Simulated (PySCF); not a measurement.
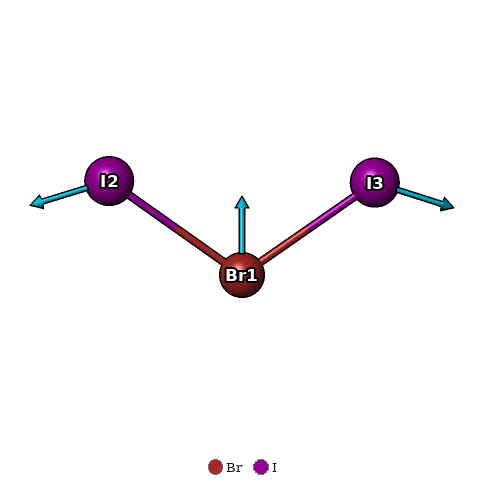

The arrows show one normal mode. State: charge +1, singlet. Harmonic vibrations computed with RKS-based PBE0, Br def2-TZVP, I def2-TZVP with ECP28; scalar-relativistic core potentials; density fitting (PySCF 2.14.0) at a stationary point of the same level.

Question: Describe the motion.

Answer: Mostly I–Br–I bending.

Question: At what wavenumber does it lie?

Answer: 69 cm⁻¹, symmetry a1 in C2v, infrared intensity 0.1 km/mol; it is mode 1 of 3 counted from the lowest.

Run time: the PySCF run behind this (3 atoms in its input) took 35 s of wall time on 4 threads of Arm Neoverse V2. The host was shared with other jobs, which can slow a run.
